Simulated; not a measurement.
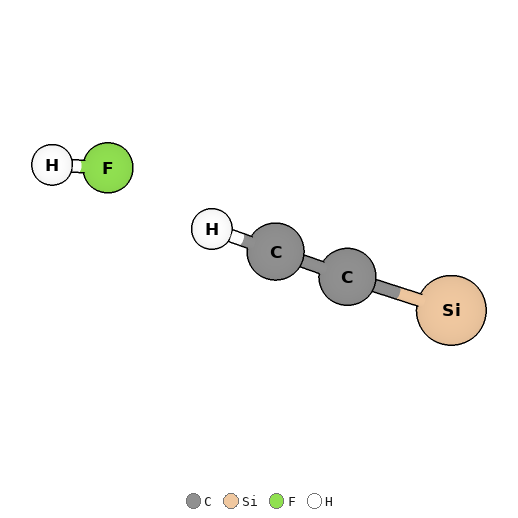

Charge +1, singlet. The geometry was computed by an optimisation with PBE0-D4/def2-TZVP. No frequency run is at hand to confirm it as a minimum. Properties computed with RKS PBE0-D4/def2-TZVPP.

Predict the main results.

The species is C2H2FSi(+).
- HOMO energy (Kohn–Sham orbital): −14.78 eV
- LUMO energy (Kohn–Sham orbital): −9.14 eV
- HOMO–LUMO gap: 5.64 eV

The PBE0-D4/def2-TZVPP run behind this (6 atoms in its input) took 1.6 s of wall time on 2 threads of Arm Neoverse V2. The host was shared with other jobs. The program was a development build.
